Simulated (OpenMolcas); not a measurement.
Single-point calculation, with input and output: GaCl2O (part 1 of 2)

GaCl2O, multiplicity 2, computed with CASPT2/ANO-RCC-VDZ, DKH2 (OpenMolcas 26.06).

The geometry comes from this level: PBE0-D4/def2-TZVP.

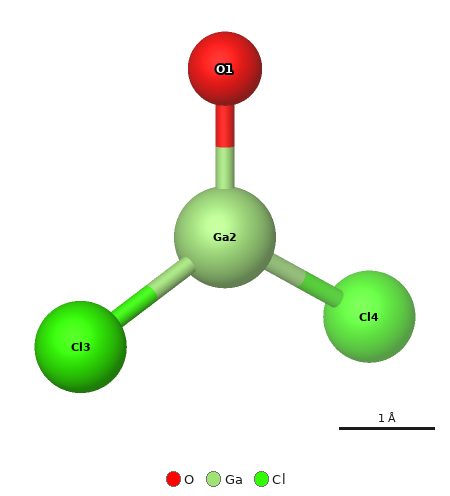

Fig. 1: The structure (ball-and-stick view, seen at a tilt; atoms are numbered from 1 in the order of the input). Sticks mark near contacts. Bond lengths as drawn: Cl–Ga 2.11 Å and Ga–O 1.79 Å.

Results in brief:

```json
{"quantity": "outcome", "value": "converged"}
{"quantity": "total energy", "value": "−2939.151502 hartree"}
{"quantity": "CASSCF energy", "value": "−2938.982949 hartree"}
{"quantity": "basis functions", "value": "57"}
{"quantity": "hardware", "value": "1 thread of Intel Xeon @ 2.50GHz (Skylake/Cascade Lake), 176 GiB of memory available, shared host"}
{"quantity": "wall time", "value": "11 s"}
{"quantity": "peak memory", "value": "0.41 GiB"}
```

Input file:
```
&GATEWAY
 Coord
 4
 angstrom
 O        0.746300       1.055700       1.312100
 Ga       0.035800       0.016900       0.034200
 Cl       0.760400      -1.952900      -0.180900
 Cl      -1.486800       0.819800      -1.185700
 Basis=ANO-RCC-VDZ
 Group=NoSym

&SEWARD

&RASSCF
 FileOrb=$CurrDir/step2.RasOrb
 Spin=2
 Nactel=5 0 0
 Inactive=34
 Ras2=5
 OrbListing=Nothing

&CASPT2
 IPEA=0.15
 Sig2=0.3
```

Run as:
```bash
export MOLCAS_MEM=1860
pymolcas step8.input > step8.log
```

The program's output:
```
--- Start Module: gateway ---

                                              &GATEWAY

                       available to each process: 1.9 GB of memory, 1 thread

++    Symmetry information:
      ---------------------

                    Character Table for C1

                             E
                    a        1  x, y, xy, Rz, z, xz, Ry, yz, Rx, I
--

++    Basis set information:
      ----------------------

      Basis set label: O.ANO-RCC...3S2P.

      Electronic valence basis set:
      ------------------
      Associated Effective Charge   8.000000 au
      Associated Actual Charge      8.000000 au
      Nuclear Model: Point charge

      Shell  nPrim  nBasis  Cartesian Spherical Contaminant
         s      14       3        X
         p       9       2        X

      Basis set label: GA.ANO-RCC...5S4P1D.

      Electronic valence basis set:
      ------------------
      Associated Effective Charge  31.000000 au
      Associated Actual Charge     31.000000 au
      Nuclear Model: Point charge

      Shell  nPrim  nBasis  Cartesian Spherical Contaminant
         s      20       5        X
         p      17       4        X
         d      11       1                 X

      Basis set label: CL.ANO-RCC...4S3P.

      Electronic valence basis set:
      ------------------
      Associated Effective Charge  17.000000 au
      Associated Actual Charge     17.000000 au
      Nuclear Model: Point charge

      Shell  nPrim  nBasis  Cartesian Spherical Contaminant
         s      17       4        X
         p      12       3        X
--

++    Molecular structure info:
      -------------------------

                    ************************************************
                    **** Cartesian Coordinates / bohr, angstrom ****
                    ************************************************

     Center  Label                x              y              z                     x              y              z
        1      O1               1.410303       1.994984       2.479510              0.746300       1.055700       1.312100
        2      GA2              0.067652       0.031936       0.064629              0.035800       0.016900       0.034200
        3      CL3              1.436948      -3.690446      -0.341851              0.760400      -1.952900      -0.180900
        4      CL4             -2.809645       1.549197      -2.240648             -1.486800       0.819800      -1.185700

                    ***************************************
                    *    InterNuclear Distances / bohr    *
                    ***************************************

               1 O1            2 GA2           3 CL3           4 CL4
    1 O1       0.000000
    2 GA2      3.389383        0.000000
    3 CL3      6.347039        3.987020        0.000000
    4 CL4      6.347170        3.986881        7.006629        0.000000

                    *******************************************
                    *    InterNuclear Distances / angstrom    *
                    *******************************************

               1 O1            2 GA2           3 CL3           4 CL4
    1 O1       0.000000
    2 GA2      1.793584        0.000000
    3 CL3      3.358708        2.109840        0.000000
    4 CL4      3.358778        2.109767        3.707748        0.000000
--

            Nuclear Potential Energy            421.63295350 au

--- Stop Module: gateway /rc=_RC_ALL_IS_WELL_ ---

--- Start Module: seward ---

                                              &SEWARD

                       available to each process: 1.9 GB of memory, 1 thread

               SEWARD will generate:
                  Multipole Moment integrals up to order  2
                  Kinetic Energy integrals
                  Nuclear Attraction integrals (point charge)
                  One-Electron Hamiltonian integrals
                  Velocity integrals
                  Relativistic Douglas-Kroll-Hess integrals:
                    - Parametrization         : EXP
                    - DKH order of Hamiltonian: 2
                    - DKH order of Properties : 0
                         - multipole moment operators
                         - electric potential operators
                         - contact operators
                  Orbital angular momentum around ( -0.1342  -0.2632  -0.2983 )
                  Velocity quadrupole around ( -0.1342  -0.2632  -0.2983 )
                  Atomic mean-field integrals
                  Two-Electron Repulsion integrals

                   Integrals are discarded if absolute value <: 1.00E-14
                   Integral cutoff threshold is set to       <: 1.00E-16

            Nuclear Potential Energy            421.63295350 au

      Basis set specifications :
      Symmetry species         a
      Basis functions           57

--- Stop Module: seward /rc=_RC_ALL_IS_WELL_ ---
--- Module seward spent 8 seconds ---

--- Start Module: rasscf ---

                                              &RASSCF

                       available to each process: 1.9 GB of memory, 1 thread

      Header of the ONEINT file:
      --------------------------

      OrdInt status: non-squared

      Cartesian coordinates in angstrom:
      -----------------------------------------------------
      No.  Label        X            Y            Z
      -----------------------------------------------------
       1   O1         0.74630000   1.05570000   1.31210000
       2   GA2        0.03580000   0.01690000   0.03420000
       3   CL3        0.76040000  -1.95290000  -0.18090000
       4   CL4       -1.48680000   0.81980000  -1.18570000
      -----------------------------------------------------
      Nuclear repulsion energy =  421.63295350

++    Wave function specifications:
      -----------------------------

      Number of closed shell electrons          68
      Number of electrons in active shells       5
      Max number of holes in RAS1 space          0
      Max nr of electrons in RAS3 space          0
      Number of inactive orbitals               34
      Number of active orbitals                  5
      Number of secondary orbitals              18
      Spin quantum number                      0.5
      State symmetry                             1
--

++    Orbital specifications:
      -----------------------

      Symmetry species                           1
                                                 a
      Frozen orbitals                            0
      Inactive orbitals                         34
      Active orbitals                            5
      RAS1 orbitals                              0
      RAS2 orbitals                              5
      RAS3 orbitals                              0
      Secondary orbitals                        18
      Deleted orbitals                           0
      Number of basis functions                 57
--

++    CI expansion specifications:
      ----------------------------

      Number of CSFs                            75
      Number of determinants                   100
      Number of root(s) required                 1
      Root chosen for geometry opt.              1
      CI root used                               1

      highest root included in the CI            1
      max. size of the explicit Hamiltonian     75
--

++    Optimization specifications:
      ----------------------------

      RASSCF algorithm: Conventional
      Maximum number of macro iterations       200
      Maximum number of SX iterations          100
      Threshold for RASSCF energy            1.000E-08
      Threshold for max MO rotation          1.000E-01
      Threshold for max BLB element          1.000E-04
      Level shift parameter                  5.000E-01
      Make Quasi-Newton update
--

      The MO-coefficients are taken from the file:
      step2.RasOrb
      Title: RASSCF average (pseudo-natural) orbitals

      Total molecular charge    0.00

      ************************************************************************************************************************
      *                                            Wave function control section                                             *
      ************************************************************************************************************************

                                         RASSCF iterations: Energy and convergence statistics
                                         ----------------------------------------------------

          iter iter root      energy       change     param      element    value   shift minimum  type update hh:mm:ss
 Nr of preliminary CI iterations:   1
      Total energies have been shifted. Add                -2000.00 au
        1   1    4    1  -938.98294894    0.00E+00  -2.48E-05   30  53 1  6.52E-06   0.28   0.00    SX    NO    0:00:00
        2   1    4    1  -938.98294894   -3.68E-10  -1.80E-05   26  39 1 -2.82E-06   0.28   0.00    SX    NO    0:00:00
        3   1    3    1  -938.98294894   -1.36E-10  -1.38E-05   26  39 1 -1.96E-06   0.28   0.00    SX    NO    0:00:00
        4   1    3    1  -938.98294894   -7.69E-11  -1.08E-05   26  39 1 -1.61E-06   0.28   0.00    SX    NO    0:00:00
      Convergence after  4 iterations
        5   1    3    1  -938.98294894   -4.37E-11  -1.08E-05   26  39 1 -1.27E-06   0.28   0.00    SX    NO    0:00:00

      ************************************************************************************************************************
                                                      Wave function printout:
                       occupation of active orbitals, and spin coupling of open shells (u,d: Spin up or down)
      ************************************************************************************************************************

      Note: transformation to natural orbitals
      has been made, which may change the order of the CSFs.

      printout of CI-coefficients larger than  0.05 for root  1
      energy=   -2938.982949
      conf/sym  11111     Coeff  Weight
             1  22u00  -0.98671 0.97360
            30  20u20  -0.05078 0.00258
            41  02u02  -0.11118 0.01236

      Natural orbitals and occupation numbers for root  1
      sym 1:   1.966704   1.983654   0.999581   0.013159   0.036902
```
